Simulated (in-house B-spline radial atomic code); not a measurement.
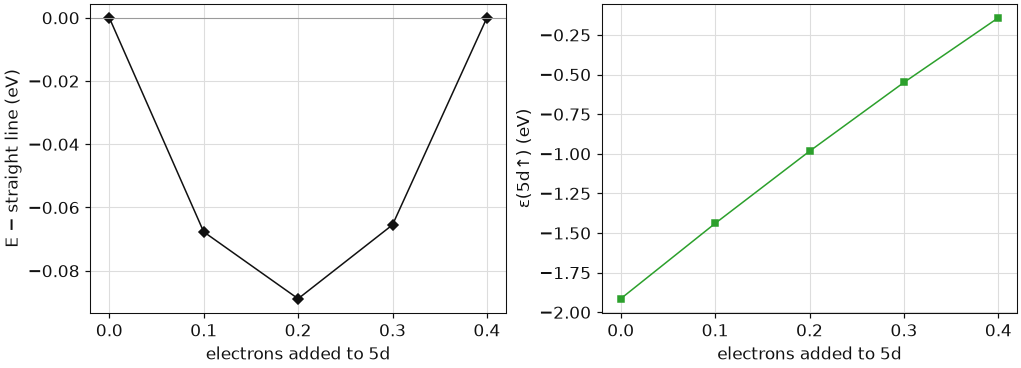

Method: scalar-relativistic (spin-free one-electron X2C) CAM-B3LYP, spin-polarised, spherical fractional occupations, Fermi nucleus, basis-set limit; computed with an in-house B-spline radial code. The occupation of the 5d shell is varied from La ([Xe] 5d1 6s2 (high spin)) to La with charge -0.4 ([Xe] 5d1.4 6s2 (5d: 1.4 up, 0 down)), with spherical fractional occupations. The plot shows the total energy less the straight line between the end points, and the eigenvalue of 5d↑.

Is the energy convex or concave in the occupation, and by how much?

The curve is convex (below the straight line), with the largest deviation among the points computed, −0.09 eV, at 0.2. The eigenvalue, which is the slope of the energy (Janak's theorem), moves from −1.91 eV at 0 to −0.142 eV at 0.4. Convexity is the mark of the delocalisation error, which puts fractional charges too low; for p, d and f shells the spherical spreading of the fraction adds to it. One end point is itself fractional, so the deviation from the line between whole numbers would be larger. Exact exchange at spherical fractional occupations leaves self-interaction in partly filled shells, which adds to the curvature.

Time and hardware: 5 timed runs behind this needed 1.8 to 4.7 s of wall time each (median 2.5 s), on one thread (processor not recorded).
